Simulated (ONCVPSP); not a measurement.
Run report: Fr, pseudopotential generation

Francium (Fr, Z = 87), core [Xe] 4f14 5d10, reference valence 6s2 6p6 7s1, valence charge 9. Computed at this level: ONCV potential, revPBE, scalar-relativistic, made with ONCVPSP 4.0.1.

Input:
```
# ATOM AND REFERENCE CONFIGURATION
# atsym  z   nc   nv     iexc    psfile
  Fr 87.00   13    3  -102130      upf
#
#   n    l    f
    1    0    2.00
    2    0    2.00
    2    1    6.00
    3    0    2.00
    3    1    6.00
    3    2   10.00
    4    0    2.00
    4    1    6.00
    4    2   10.00
    4    3   14.00
    5    0    2.00
    5    1    6.00
    5    2   10.00
    6    0    2.00
    6    1    6.00
    7    0    1.00
#
# PSEUDOPOTENTIAL AND OPTIMIZATION
# lmax
    2
#
#   l,   rc,      ep,       ncon, nbas, qcut
    0    2.95    0.00    3    7    4.90
    1    2.20    0.00    4    7    4.50
    2    2.75    0.36    3    7    4.00
#
# LOCAL POTENTIAL
# lloc, lpopt,  rc(5),   dvloc0
    4    3    1.75    0.00
#
# VANDERBILT-KLEINMAN-BYLANDER PROJECTORs
# l, nproj, debl
    0    3    0.70
    1    2    0.50
    2    2    2.00
#
# MODEL CORE CHARGE
# icmod, fcfact, rcfact
    0    0.00    0.00
#
# LOG DERIVATIVE ANALYSIS
# epsh1, epsh2, depsh
   -3.00    5.00    0.02
#
# OUTPUT GRID
# rlmax, drl
    6.00    0.01
#
# TEST CONFIGURATIONS
# ncnf
    4
# nvcnf
#   n    l    f
    3
    6    0    2.00
    6    1    6.00
    7    0    0.00
#
    3
    6    0    2.00
    6    1    6.00
    7    0    0.50
#
    4
    6    0    2.00
    6    1    6.00
    7    0    0.00
    7    1    1.00
#
    3
    6    0    2.00
    6    1    5.00
    7    0    1.00
#
```

Run as:
```bash
oncvpsp.x < Fr.dat > Fr.out
```

The program's output (extracts):
```
ONCVPSP  (Optimized Norm-Conservinng Vanderbilt PSeudopotential)
scalar-relativistic version 4.0.1

#   n    l    f        energy (Ha)
    1    0    2.00    -3.7272101E+03
    2    0    2.00    -6.8184224E+02
    2    1    6.00    -5.7604888E+02
    3    0    2.00    -1.6819119E+02
    3    1    6.00    -1.3839016E+02
    3    2   10.00    -1.1038378E+02
    4    0    2.00    -4.0694955E+01
    4    1    6.00    -3.0946002E+01
    4    2   10.00    -2.0409412E+01
    4    3   14.00    -8.9721532E+00
    5    0    2.00    -8.1498052E+00
    5    1    6.00    -5.2749738E+00
    5    2   10.00    -2.1173301E+00
    6    0    2.00    -1.0450067E+00
    6    1    6.00    -4.4845871E-01
    7    0    1.00    -7.7053242E-02

Reference configufation results
  iterations    27
  all-electron total energy (Ha)   -2.42590645D+04

Begin loop to  construct optimized pseudo wave functions
and semi-local pseudopoentials for all angular momenta

   Wellstate for l =  0  n =  8
     eigenvalue =   0.6229
     asymptotic potential =   1.1229
     half-point radius =  6.0191

Calculating optimized projector #   1

 for l=   0

    Fraction of norm inside rc  0.964912
    Optimizing pswf for qcut=   4.90 a_B^-1,  ecut=  11.99 Ha
    Residual kinetic energy error=  5.84D-08 Ha

    Energy error per electron        Cutoff
         Ha          eV             Ha
         0.01000     0.27211        4.75
         0.00100     0.02721        6.78
         0.00010     0.00272        8.40
         0.00001     0.00027        9.63

Calculating optimized projector #   2

 for l=   0

    Fraction of norm inside rc  0.060879
    Optimizing pswf for qcut=   4.90 a_B^-1,  ecut=  11.99 Ha
    Residual kinetic energy error=  1.56D-08 Ha

    Energy error per electron        Cutoff
         Ha          eV             Ha
         0.01000     0.27211        1.71
         0.00100     0.02721        5.62
         0.00010     0.00272        7.56
         0.00001     0.00027        8.99

Calculating optimized projector #   3

 for l=   0

    Fraction of norm inside rc  0.197389
    Optimizing pswf for qcut=   4.90 a_B^-1,  ecut=  11.99 Ha
    Residual kinetic energy error=  1.33D-07 Ha

    Energy error per electron        Cutoff
         Ha          eV             Ha
         0.01000     0.27211        5.03
         0.00100     0.02721        7.29
         0.00010     0.00272        8.90
         0.00001     0.00027       10.23

   Wellstate for l =  1  n =  7
     eigenvalue =   0.0515
     asymptotic potential =   0.5515
     half-point radius = 10.9411

Calculating optimized projector #   1

 for l=   1

    Fraction of norm inside rc  0.521895
    Optimizing pswf for qcut=   4.49 a_B^-1,  ecut=  10.09 Ha
    Residual kinetic energy error=  2.98D-04 Ha

    Energy error per electron        Cutoff
         Ha          eV             Ha
         0.01000     0.27211        6.10
         0.00100     0.02721        8.79
         0.00010     0.00272       16.56
         0.00001     0.00027       29.35

Calculating optimized projector #   2

 for l=   1

    Fraction of norm inside rc  0.056831
    Optimizing pswf for qcut=   4.49 a_B^-1,  ecut=  10.09 Ha
    Residual kinetic energy error=  5.58D-05 Ha

    Energy error per electron        Cutoff
         Ha          eV             Ha
         0.01000     0.27211        1.95
         0.00100     0.02721        7.02
         0.00010     0.00272        9.50
         0.00001     0.00027       17.07

   Wellstate for l =  2  n =  7
     eigenvalue =   0.3600
     asymptotic potential =   0.8600
     half-point radius =  7.8415

   Wellstate for l =  2  n =  8
     eigenvalue =   2.3600
     asymptotic potential =   2.8600
     half-point radius =  4.4482

Calculating optimized projector #   1

 for l=   2

    Fraction of norm inside rc  0.199693
    Optimizing pswf for qcut=   4.00 a_B^-1,  ecut=   8.01 Ha
    Residual kinetic energy error=  4.96D-06 Ha

    Energy error per electron        Cutoff
         Ha          eV             Ha
         0.01000     0.27211        2.09
         0.00100     0.02721        2.97
         0.00010     0.00272        5.08
         0.00001     0.00027        7.44

Calculating optimized projector #   2

 for l=   2

    Fraction of norm inside rc  0.194703
    Optimizing pswf for qcut=   4.00 a_B^-1,  ecut=   8.01 Ha
    Residual kinetic energy error=  1.95D-04 Ha

    Energy error per electron        Cutoff
         Ha          eV             Ha
         0.01000     0.27211        5.01
         0.00100     0.02721        7.09
         0.00010     0.00272        8.81
         0.00001     0.00027       23.35

Construct Vanderbilt / Kleinmman-Bylander projectors

B matrix Hermiticity error, ll=   0
   1   2    5.1866E-05
   1   3   -1.4635E-04
   2   3    1.9517E-05

  Orthonormal projector coefficients  6.1929E+00  1.4041E+00  1.1889E-01

B matrix Hermiticity error, ll=   1
   1   2    2.3340E-05

  Orthonormal projector coefficients  4.3504E+00  6.6386E-01

B matrix Hermiticity error, ll=   2
   1   2    9.8793E-05

  Orthonormal projector coefficients  3.0102E+00  4.2637E-01

Pseudoatom total energy  -19.250216

Diagnostic tests using Vanderbilt-Kleinman-Bylander pseudopotentials
  1 or more projectors used as specified by nproj input data

   l    rcore       rmatch      e in        delta e   norm test  slope test

   0   2.9676341   3.0577379  -1.0450067  -0.0000001   1.0000995   1.0000940
   0   2.9676341   3.0577379  -0.0770532   0.0000007   1.0000204   1.0000089
   0   2.9676341   3.0577379   0.6229468   0.0000101   1.0001189   1.0001189

   1   2.2004491   2.2672595  -0.4484587  -0.0000021   1.0000595   1.0000729
   1   2.2004491   2.2672595   0.0515413   0.0000004   1.0001549   1.0001549

   2   2.7620694   2.8459318   0.3600000   0.0000156   1.0000699   1.0000699
   2   2.7620694   2.8459318   2.3600000   0.0000247   1.0002077   1.0002077

 Testing for bound ghosts
   n   l    E NL Schr. Eq   E Basis Diag.   E Cutoff

   1   0       -1.045007       -1.045006     30.08
   2   0       -0.077053       -0.059976     30.08

   2   1       -0.448461       -0.447877     45.77

   3   2       -0.007465        0.025106     33.88

 Testing for highly-localized positive-energy ghosts
       l    <radius>/rc     E Basis Diag.   E Cutoff

       0        0.234960        3.631614     30.08  WARNING - GHOST(+)

       1        0.928123        4.030401     45.77  WARNING - GHOST(+)

Test configuration 0

   n   l     f        eae           eps        diff
   1   0  2.0000-3727.21005532
   2   0  2.0000 -681.84224298
   2   1  6.0000 -576.04887541
   3   0  2.0000 -168.19119453
   3   1  6.0000 -138.39015635
   3   2 10.0000 -110.38377671
   4   0  2.0000  -40.69495541
   4   1  6.0000  -30.94600176
   4   2 10.0000  -20.40941195
   4   3 14.0000   -8.97215320
   5   0  2.0000   -8.14980520
   5   1  6.0000   -5.27497385
   5   2 10.0000   -2.11733008
   6   0  2.0000   -1.04500666   -1.04500674   -8.46D-08
   6   1  6.0000   -0.44845871   -0.44846085   -2.14D-06
   7   0  1.0000   -0.07705324   -0.07705254    7.07D-07

    Total energies and differences
      AE_ref= -2.42590645D+04  AE_tst= -2.42590645D+04  dif=  0.00D+00
      PS_ref= -1.92502159D+01  PS_tst= -1.92502159D+01  dif=  2.13D-14
      PSP excitation error= -2.13D-14

Test configuration 1

   n   l     f        eae           eps        diff
   1   0  2.0000-3727.40394167
   2   0  2.0000 -682.03606823
   2   1  6.0000 -576.24268507
   3   0  2.0000 -168.38504026
   3   1  6.0000 -138.58399888
   3   2 10.0000 -110.57762079
   4   0  2.0000  -40.88877061
   4   1  6.0000  -31.13980461
   4   2 10.0000  -20.60320449
   4   3 14.0000   -9.16594274
   5   0  2.0000   -8.34343342
   5   1  6.0000   -5.46849655
   5   2 10.0000   -2.31062305
   6   0  2.0000   -1.23770011   -1.23776251   -6.24D-05
   6   1  6.0000   -0.63836759   -0.63832190    4.57D-05

    Total energies and differences
      AE_ref= -2.42590645D+04  AE_tst= -2.42589190D+04  dif=  1.46D-01
      PS_ref= -1.92502159D+01  PS_tst= -1.91047092D+01  dif=  1.46D-01
      PSP excitation error=  1.22D-05

Test configuration 2

   n   l     f        eae           eps        diff
   1   0  2.0000-3727.30065126
   2   0  2.0000 -681.93281839
   2   1  6.0000 -576.13944494
   3   0  2.0000 -168.28177888
   3   1  6.0000 -138.48073952
   3   2 10.0000 -110.47436043
   4   0  2.0000  -40.78552948
   4   1  6.0000  -31.03657137
   4   2 10.0000  -20.49997784
   4   3 14.0000   -9.06271808
   5   0  2.0000   -8.24031267
   5   1  6.0000   -5.36544255
   5   2 10.0000   -2.20771440
   6   0  2.0000   -1.13523306   -1.13526618   -3.31D-05
   6   1  6.0000   -0.53771967   -0.53771031    9.36D-06
   7   0  0.5000   -0.14354498   -0.14352663    1.83D-05

    Total energies and differences
      AE_ref= -2.42590645D+04  AE_tst= -2.42590098D+04  dif=  5.47D-02
      PS_ref= -1.92502159D+01  PS_tst= -1.91955128D+01  dif=  5.47D-02
      PSP excitation error=  4.46D-07

Test configuration 3

   n   l     f        eae           eps        diff
   1   0  2.0000-3727.26479887
   2   0  2.0000 -681.89700215
   2   1  6.0000 -576.10361352
   3   0  2.0000 -168.24601826
   3   1  6.0000 -138.44497703
   3   2 10.0000 -110.43859802
   4   0  2.0000  -40.74978787
   4   1  6.0000  -31.00082714
   4   2 10.0000  -20.46423228
   4   3 14.0000   -9.02697503
   5   0  2.0000   -8.20457042
   5   1  6.0000   -5.32966792
   5   2 10.0000   -2.17189093
   6   0  2.0000   -1.09962709   -1.09965340   -2.63D-05
   6   1  6.0000   -0.50120065   -0.50116549    3.52D-05
   7   1  1.0000   -0.04673922   -0.04673827    9.46D-07

    Total energies and differences
      AE_ref= -2.42590645D+04  AE_tst= -2.42590082D+04  dif=  5.63D-02
      PS_ref= -1.92502159D+01  PS_tst= -1.91939043D+01  dif=  5.63D-02
      PSP excitation error=  2.26D-05

Test configuration 4

   n   l     f        eae           eps        diff
   1   0  2.0000-3727.57114027
   2   0  2.0000 -682.20164044
   2   1  6.0000 -576.40841334
   3   0  2.0000 -168.54966369
   3   1  6.0000 -138.74862866
   3   2 10.0000 -110.74225190
   4   0  2.0000  -41.05267924
   4   1  6.0000  -31.30363361
   4   2 10.0000  -20.76694293
   4   3 14.0000   -9.32958816
   5   0  2.0000   -8.50517773
   5   1  6.0000   -5.62979262
   5   2 10.0000   -2.47012525
   6   0  2.0000   -1.37553758   -1.37702678   -1.49D-03
   6   1  5.0000   -0.75465087   -0.75528477   -6.34D-04
   7   0  1.0000   -0.27047270   -0.27047439   -1.69D-06

    Total energies and differences
      AE_ref= -2.42590645D+04  AE_tst= -2.42584671D+04  dif=  5.97D-01
      PS_ref= -1.92502159D+01  PS_tst= -1.86521480D+01  dif=  5.98D-01
      PSP excitation error= -6.77D-04
```

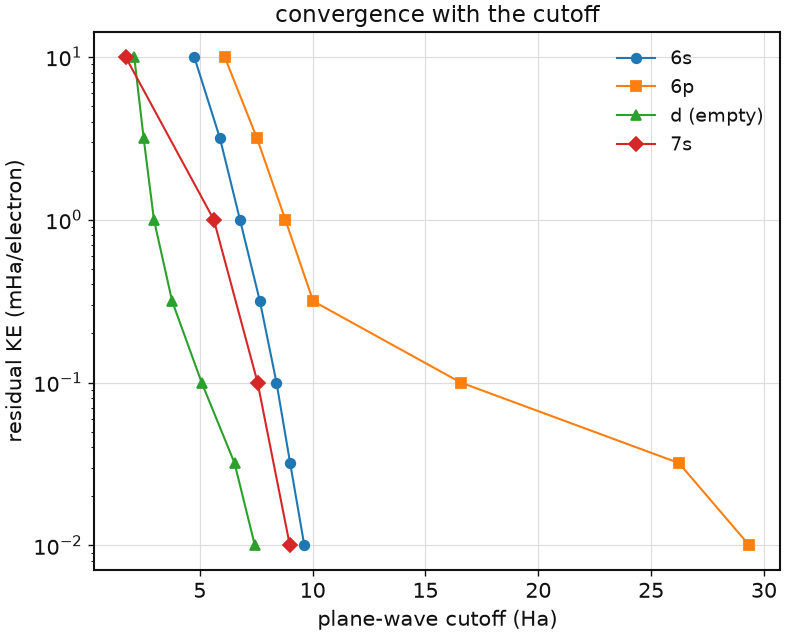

Figure 1. Residual kinetic energy of the pseudo-waves (the first of each channel, and further valence shells) beyond the plane-wave cutoff, as the generator prints it.

- Cutoffs for 1 mHa per electron: 6p: 8.8 Ha; 6s: 6.8 Ha; 7s: 5.6 Ha; d (empty): 3.0 Ha.
- Hardest wave at 1 mHa per electron: 6p, with rc = 2.20 bohr and qcut = 4.5 1/bohr. The optimisation minimises, but can't always remove, the kinetic energy above qcut²/2 = 10.1 Ha, and a larger rc would as a rule soften the wave at some cost in transferability.
- Cutoffs for the occupied states: 8.8 Ha for 1 mHa and 17 Ha for 0.1 mHa per electron. The first is set by 6p.

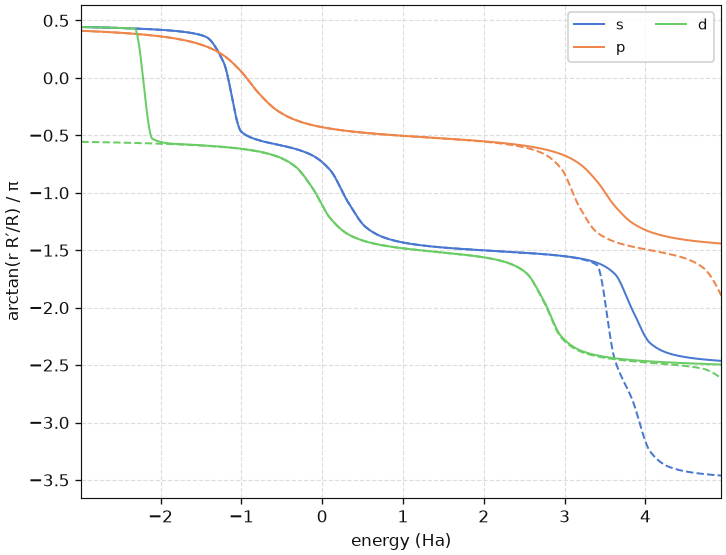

Figure 2. Unwrapped phase arctan(r R′/R) in units of π against energy, all-electron (solid) and pseudo (dashed); the pseudo phase is matched to the all-electron one at the reference energy. Here R(r) is the radial function. A near-vertical step is a level narrower than the spacing of the points behind the curves. Not drawn: f: not judged.

- Range over which the phases agree within 0.05 rad: s: up to about 3.4 Ha; p: up to about 2.5 Ha; d: between about -2.1 and 4.2 Ha.
- Ghost states: Going away from the reference energies, the phases part by more than π/2 in: s at about 3.5 Ha (above its reference energy, pseudo phase lower, at the flagged ghost); d at about -2.2 Ha (below its reference energy, pseudo phase lower, at the 5d core level, which only the all-electron atom has). Such a step is either a state that only one of the two atoms has or an ordinary level shifted in energy. The separate test gives: no bound ghost flagged; GHOST(+) flagged for s at 98.8 eV, p at 109.7 eV.

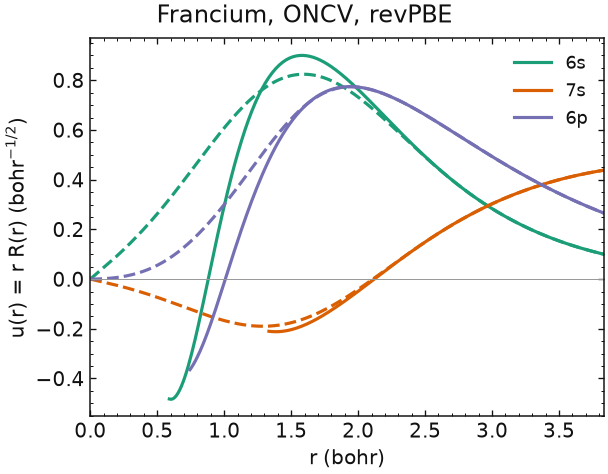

Figure 3. All-electron valence functions (solid) with their pseudo partners (dashed). The innermost oscillations of some all-electron curves aren't drawn. Reference configuration 6s2 6p6 7s1.

- Matching radii: 6s at 2.95 bohr; 7s at 2.95 bohr; 6p at 2.20 bohr. The curves merge smoothly, so the plot gives these only roughly.
- Nodes of the pseudo-waves: 6s has no node; 7s has a node at about 2.1 bohr; 6p has no node. A node in 7s is expected, since a lower shell of the same l is also in the valence and the two must stay orthogonal.
- Cutoffs needed: 8.8 Ha (loose) and 17 Ha (tight), as the cutoffs at which the residual kinetic energy of the hardest occupied pseudo-wave falls to 1 and 0.1 mHa per electron.

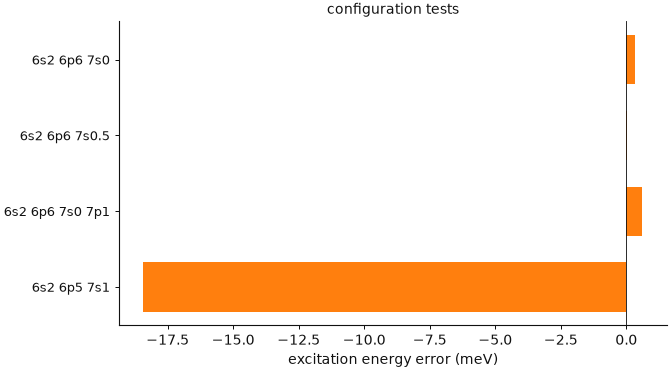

Figure 4. Errors, all-electron minus pseudo, of the energies of valence configurations relative to the unpolarised reference 6s2 6p6 7s1.

- Worst configuration: 6s2 6p5 7s1 (charge +1): the error is -18 meV on an all-electron energy of +16.26 eV relative to the reference, or 0.11 %.
- Errors in meV: 6s2 6p6 7s0: +0.3; 6s2 6p6 7s0.5: 0.0; 6s2 6p6 7s0 7p1: +0.6; 6s2 6p5 7s1: -18.
- Configurations within 10 meV and within 50 meV: 3 and 4 of 4.

Key numbers:

- outcome: generated
- cutoffs needed: 8.8 Ha and 17 Ha (the cutoffs at which the residual kinetic energy of the hardest occupied pseudo-wave falls to 1 and 0.1 mHa per electron)
- ghost test: no bound ghost flagged; GHOST(+) flagged for s at 98.8 eV, p at 109.7 eV
- largest excitation error: -18 meV (all-electron minus pseudo) for 6s2 6p5 7s1, out of 4 test configurations
- range over which the phases arctan(r R′/R) at the test radius agree within 0.05 rad (a looser test near the poles than one of phase shifts): s: up to about 3.4 Ha; p: up to about 2.5 Ha; d: between about -2.1 and 4.2 Ha; f: not judged, local potential alone
- hardware: 1 CPU thread, shared host
- wall time: 8.1 s
